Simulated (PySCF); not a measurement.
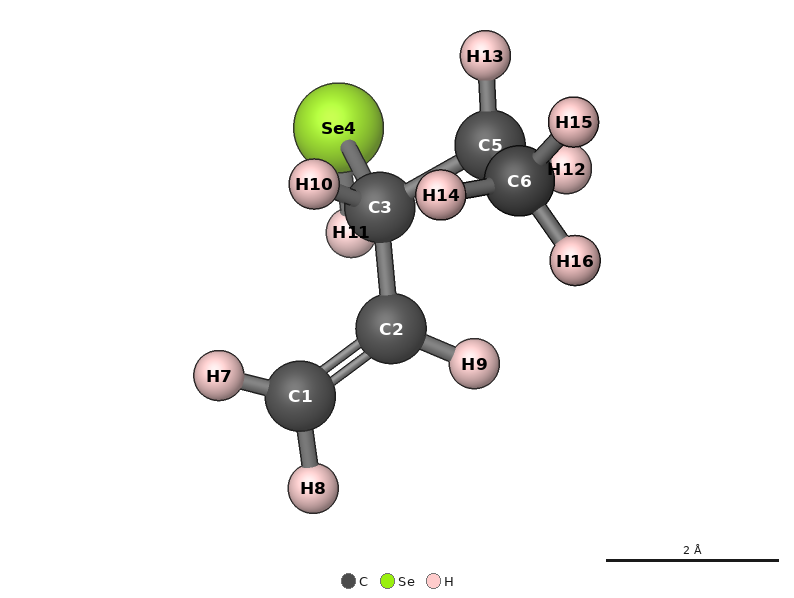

The view is orthographic, and the bar gives the scale. Geometry: a frame of a GFN2-xTB molecular-dynamics simulation, not a minimum.

Write Cartesian coordinates in Å in the frame of the picture: x to the right, y up, z towards the viewer, origin at the mean of the atomic positions.

```xyz
16
C5H10Se
C   -1.41  -1.83  -0.45
C   -0.35  -1.04  -0.48
C   -0.48   0.37  -0.30
Se  -0.96   1.30  -2.16
C    0.81   1.10   0.17
C    1.15   0.68   1.58
H   -2.35  -1.59  -0.27
H   -1.25  -2.90  -0.77
H    0.62  -1.45  -0.66
H   -1.24   0.65   0.43
H   -0.81   0.08  -2.92
H    1.70   0.83  -0.41
H    0.75   2.14   0.26
H    0.23   0.52   2.15
H    1.78   1.37   2.16
H    1.80  -0.25   1.67
```

The PBE0/pcSseg-1 NMR shielding run behind this (16 atoms in its input) needed 65 s of wall time on one thread (processor not recorded).
